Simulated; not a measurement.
**Run report: CH$_{5}$AsSi (charge +1), single-point calculation**

The run: single-point calculation of CH$_{5}$AsSi, charge +1, multiplicity 2. Method and program: revPBE/def2-SVP, UKS.

The geometry is that of the parent species in another charge or spin state. The geometry comes from this level: PBE0-D4/def2-TZVP.

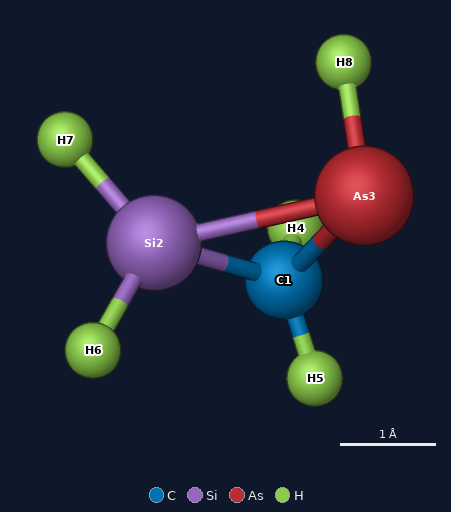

Figure 1. The structure as given in the input (ball-and-stick view, seen at a tilt; atoms are numbered from 1 in the order of the input).

## Input file
```yaml
basis:
  gaussian:
    orbitals: def2-SVP
crystal:
  periodic: [false, false, false]
  atoms:
    - {symbol: C, position_ang: [-0.770300, 0.017900, -0.576000]}
    - {symbol: Si, position_ang: [0.707800, 0.663100, 0.315700]}
    - {symbol: As, position_ang: [-0.538100, -1.122700, 1.107200]}
    - {symbol: H, position_ang: [-0.667200, -0.524000, -1.509300]}
    - {symbol: H, position_ang: [-1.690700, 0.591800, -0.522300]}
    - {symbol: H, position_ang: [0.581300, 1.973900, 0.990500]}
    - {symbol: H, position_ang: [2.040800, 0.422300, -0.277100]}
    - {symbol: H, position_ang: [0.428400, -2.079400, 0.415600]}
total_charge: 1
magnetization:
  spin_polarized: true
  initial_magnetization: 1
hamiltonian:
  xc: {name: revPBE}
output: {orbitals: {seedname: orbitals}}
accuracy: high
```

Hardware: 1 thread of Arm Neoverse V2, 24 GiB of memory available, shared host.

Launch command:
```bash
dft run in.yaml --threads 1 --pin off --max-ram 3480MiB --events-out events.jsonl --progress --plain --runs-dir runs
```

## The program's output
```
Functional definition: revPBE
  name "revPBE"
  parameter kappa = 1.245
  parameter beta = 0.06672455060314922
  exchange = pbe_x(kappa = kappa, mu = beta*pi^2/3)
  correlation = pbe_c(beta = beta)
1915 factors; integrals over basis functions are off by at most 4.3e-9 eV
mean field evaluation 1: about -69794.0494 eV, gradient 5.5e1 eV
mean field evaluation 2: about -69725.0539 eV, gradient 9.9e1 eV
mean field evaluation 4: about -69809.2225 eV, gradient 1.3e1 eV
mean field evaluation 8: about -69810.3931 eV, gradient 3.5e-1 eV
mean field evaluation 16: about -69810.3941 eV, gradient 1.5e-4 eV
mean field evaluation 32: about -69809.8549 eV, gradient 4.6e0 eV
mean field -69810.39409031 eV, -2565.4846636341 hartree, gradient 3.0e-8 eV, S^2 0.753808; 3 other end points of the search recorded, 0 dependent functions left out
reference -69810.39409433 eV, -2565.4846637820 hartree; 29, 28 occupied and 60, 61 virtual orbitals, 1915 factors
Total energy: -69810.39409433 eV, -2565.4846637820 hartree
```

## Key numbers

- outcome: converged
- total energy: −2565.484664 hartree
- basis functions: 89
- ⟨S²⟩: 0.754
- SCF solution under orbital rotations: stable
- HOMO (either spin): −12.59 eV
- LUMO (either spin): −11.82 eV
- wall time: 14 s
- peak memory: 0.28 GiB
